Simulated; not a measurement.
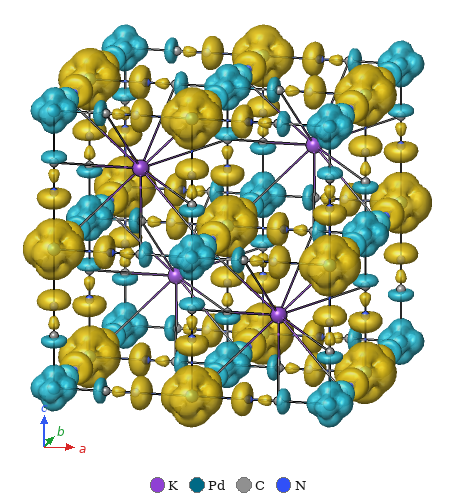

Figure 1: KPd2C6N6. Isosurfaces of the spin density at +0.02 (yellow) and −0.02 e/Å³ (cyan), seen slightly off an axis. Sticks mark near contacts.

Space group F-43m; a structure generated by program, which may or may not match a known phase; spin-polarised.

Method: DFT PBE, scalar-relativistic, plane waves, PAW.

The density is the valence pseudo-density of a PAW calculation; it isn't the true density close to the nuclei.

Question: Describe the spin distribution.

Answer: The largest spin moments sit on Pd: +0.9 μB (×4) in one cell of 60 atoms, with smaller moments on other sites: Pd (up to −0.13 μB): parallel moments on the main sites in this solution. The cell of the calculation (15 atoms) carries 1.0 μB of net spin moment.

The PBE cell relaxation behind this (15 atoms in its input) took 7.5 min (wall time) on one thread of Intel Xeon at 2.5 GHz (Skylake/Cascade Lake), with a peak memory of 0.92 GiB. The host was shared, and the program was a development build.
